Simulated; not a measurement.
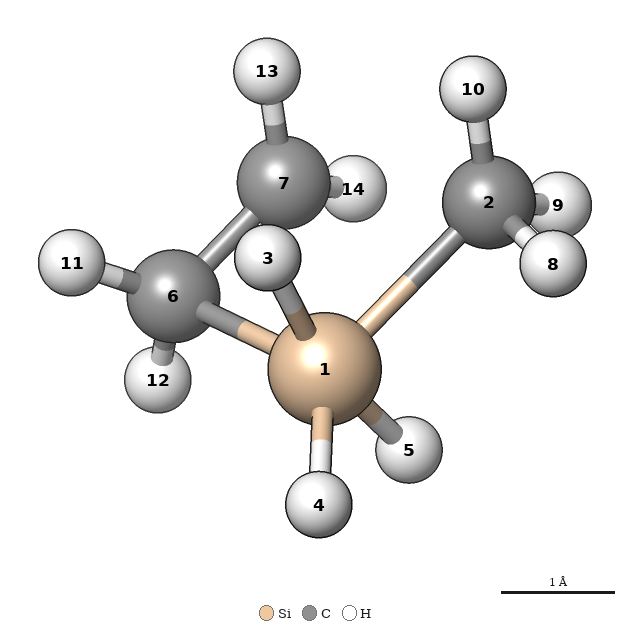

Orthographic view with a scale bar. Computed geometry: PBE0-D4/def2-TZVP saddle-point search.

Reconstruct the coordinates (Å) as seen: x to the right, y up, z towards the viewer, origin at the mean of the atomic positions.

```xyz
14
C3H10Si
Si  -0.10  -0.92   0.68
C    1.36   0.56   0.35
H   -0.60   0.07   1.70
H   -0.15  -2.12   1.61
H    0.65  -1.63  -0.43
C   -1.44  -0.27  -0.63
C   -0.46   0.74  -0.86
H    1.93   0.02   1.12
H    1.98   0.54  -0.55
H    1.22   1.57   0.74
H   -2.34   0.03  -0.11
H   -1.58  -1.01  -1.41
H   -0.61   1.73  -0.45
H    0.16   0.69  -1.75
```

Timing: the run behind this (14 atoms in its input) took 71 s on 4 threads (processor not recorded). The program was a development build.
